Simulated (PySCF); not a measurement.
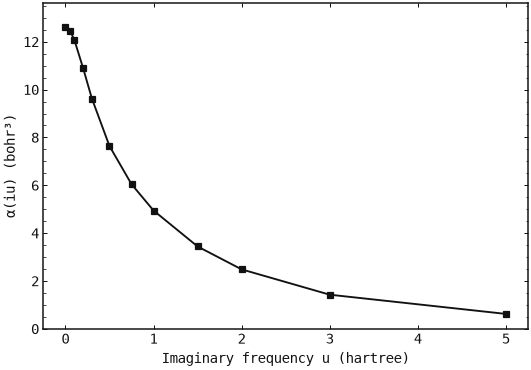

**Figure 1.** Dipole polarisability at imaginary frequency of Au⁺ ([Xe] 4f¹⁴ 5d¹⁰). Coupled response at the BP86 level; PySCF, aug-cc-pVDZ-PP with a 60-electron core potential, unrestricted single determinants, no spin-orbit coupling. The static dipole polarisability is 12.6 bohr³; α(iu) falls to half of it near u = 0.70 hartree. The Casimir–Polder integral gives C₆ = 88.2 hartree bohr⁶ for two such species.

Atomic calculation, with input and output: Au⁺

Au⁺, configuration 1s2 2s2 2p6 3s2 3p6 3d10 4s2 4p6 4d10 4f14 5s2 5p6 5d10, multiplicity 1. Computed at this level: unrestricted BP86, aug-cc-pVDZ-PP with ECP60, scalar-relativistic core potential (PySCF).

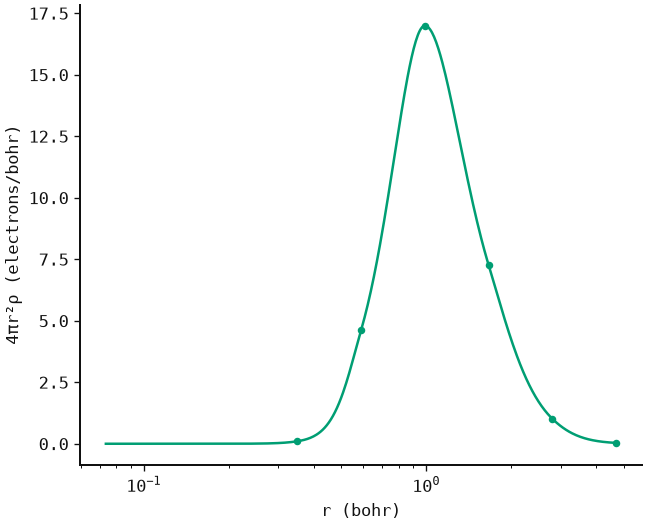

**Figure 2.** Spherically averaged radial density 4πr²ρ of the mean field (valence electrons alone, under a core potential); markers are the stored points, which are sparse, and the line is a monotone interpolation between them. The largest stored value is 17.0 electrons/bohr at r = 0.99 bohr. Root-mean-square radii of the shells: 5s 0.996, 5p 1.15, 5d 1.73 bohr.

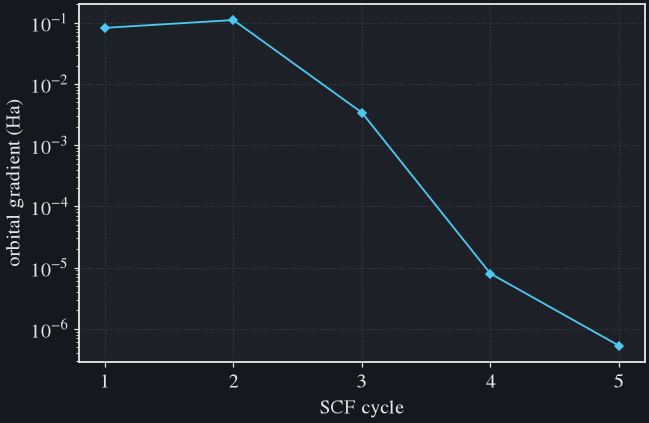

**Figure 3.** Convergence: orbital gradient against the SCF cycle. The residual falls almost steadily, with no more than small rises or pauses. It goes from 0.083 to 5.3×10⁻⁷ in 5 steps.

These pictures come from the run below.

### Input
```python
from pyscf import gto, scf, dft, mp, cc
mol = gto.M(atom="Au 0 0 0", charge=1, spin=0, symmetry="D2h",
            basis="aug-cc-pVDZ-PP",
            ecp="aug-cc-pVDZ-PP")
mf = dft.UKS(mol, xc="B88,P86")
mf.irrep_nelec = {'Ag': (3, 3), 'B1g': (1, 1), 'B2g': (1, 1), 'B3g': (1, 1), 'B1u': (1, 1), 'B2u': (1, 1), 'B3u': (1, 1)}
mf.kernel()
```

The script is an equivalent of what the driver set up; the driver started from orbitals of its own, so the log can be shorter than this script's would be, and it computed the properties (radii, ⟨L²⟩, response) afterwards. It held the occupations shell by shell, which the script's counts by irreducible representation don't always enforce.

### Output (extracts)
```
damping factor = 0
level_shift factor = 0
DIIS = <class 'pyscf.scf.diis.CDIIS'>
diis_start_cycle = 1
diis_space = 10
diis_damp = 0
SCF conv_tol = 1e-09
SCF conv_tol_grad = None
number electrons alpha = 9  beta = 9
XC functionals = B88,P86
    A. D. Becke.,  Phys. Rev. A 38, 3098 (1988)
    J. P. Perdew.,  Phys. Rev. B 33, 8822 (1986)
cycle= 1 E= -135.477490911792  delta_E= -0.00926  |g|= 0.0827  |ddm|= 0.21
cycle= 2 E= -135.476118227228  delta_E= 0.00137  |g|= 0.111  |ddm|= 0.117
cycle= 3 E= -135.479822667362  delta_E= -0.0037  |g|= 0.00341  |ddm|= 0.0682
cycle= 4 E= -135.479826904692  delta_E= -4.24e-06  |g|= 8.01e-06  |ddm|= 0.00215
cycle= 5 E= -135.479826904719  delta_E= -2.67e-11  |g|= 5.33e-07  |ddm|= 2.22e-05
converged SCF energy = -135.479826904719  <S^2> = -5.3290705e-15  2S+1 = 1
```

### Summary

- outcome: converged
- total energy (valence electrons, under a core potential): −135.479827 hartree
- static polarisability: 12.6 bohr³
- C₆ of the like pair: 88.2 hartree bohr⁶
- SCF iterations: 5
- hardware: 1 CPU thread, shared host
- CPU time: 2.6 s (integrals apart)
